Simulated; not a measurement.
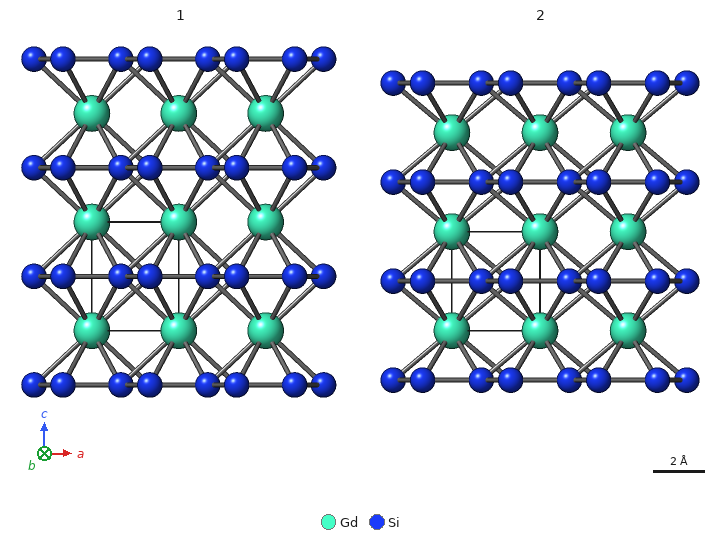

Two geometries of solid GdSi2 (built on the AlB2 type), drawn at one scale. One is the start of a relaxation, the other its converged end. The picture is a ball-and-stick view of the cell of the calculation, repeated 2 × 1 × 2 with one cell outlined, seen along the b axis.

The calculation used DFT PBEsol, scalar-relativistic, plane waves, PAW. Set-up: plane-wave cutoff 420 eV; k-point mesh 10 × 10 × 8; occupations gaussian; smearing width 0.05 eV; collinear spin; cell and atoms relaxed; force threshold 0.01 eV/Å; at most 60 steps.

Question: Which geometry has the lower energy?

Answer: Structure 2 is the relaxed one. No atom moves by more than 0.005 Å relative to the cell. Cell: a = b 3.995 → 4.050 Å (+1.4 %), c 4.325 → 3.944 Å (−8.8 %). Volume −6.3 %. Some distances before and after: Gd–Si 3.162 → 3.059 Å, Si–Si 2.306 → 2.338 Å. The space group stays P6/mmm (No. 191). The energy falls by 0.167 eV per cell of the calculation in 4 accepted moves (5 points after the start). All forces vanish by symmetry, so only the cell relaxes. The pressure goes from −3.38 to −0.03 GPa. The SCF was repeated once at an unchanged geometry on a basis and grid sized afresh for the cell, which shifted the energy by 0.4 meV per cell of the calculation at most.

Run time: the PBEsol cell relaxation behind this (3 atoms in its input) took 33 s of wall time on 4 threads (processor not recorded). The program was a development build.
